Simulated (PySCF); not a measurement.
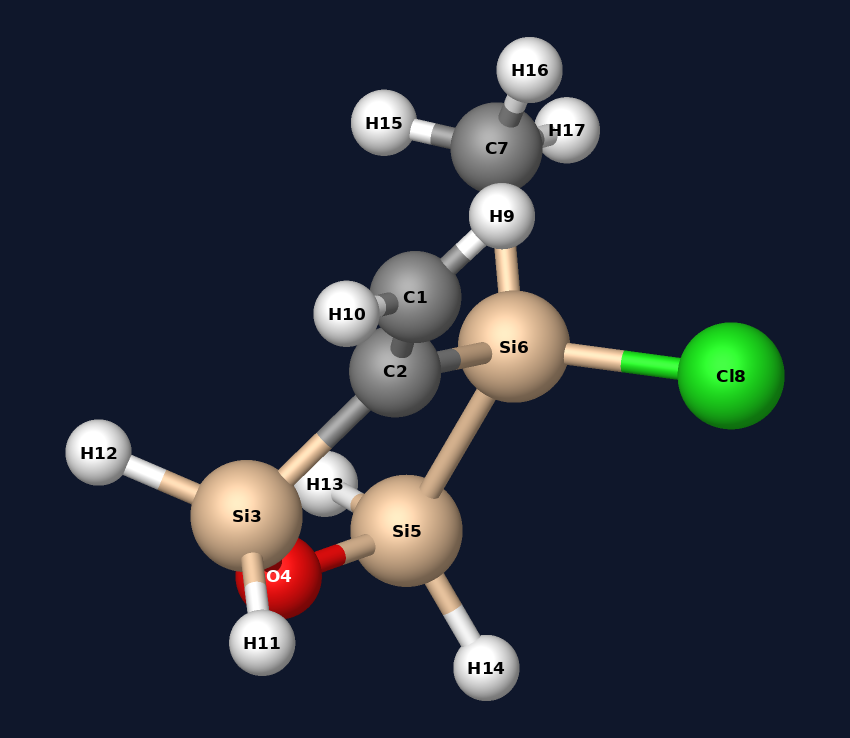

Every bond is drawn as one stick. The computed structure is the end point of a GFN2-xTB optimisation. No frequency run is at hand to confirm it as a minimum. Method: PBE0/pcSseg-1 (PySCF 2.14.0).

Which bond between heavy atoms has the highest Mayer bond order?

Answer. C1–C2, 2.00, at a length of 1.328 Å.

List the Mayer bond orders of C1–C2, C2–Si3, C2–Si6, Si3–O4, O4–Si5, Si5–Si6, Si6–C7, Si6–Cl8 (bonds between heavy atoms, one of each equivalent set).

| bond | Mayer order | length (Å) |
| --- | --- | --- |
| C1–C2 | 2.00 | 1.328 |
| C2–Si3 | 0.84 | 1.896 |
| C2–Si6 | 0.80 | 1.919 |
| Si3–O4 | 0.93 | 1.635 |
| O4–Si5 | 0.89 | 1.641 |
| Si5–Si6 | 0.92 | 2.316 |
| Si6–C7 | 0.97 | 1.911 |
| Si6–Cl8 | 0.96 | 2.050 |

The geometry is semi-empirical. Around Si such bond lengths and angles can be off by a tenth of an ångström or more and by several degrees, and values that hang on the shape move with them.

Cost: the PBE0/pcSseg-1 NMR shielding run behind this (17 atoms in its input) took 42 s of wall time on one thread of Arm Neoverse V2, with a peak memory of 0.95 GiB. The host was shared with other jobs, which can slow a run.
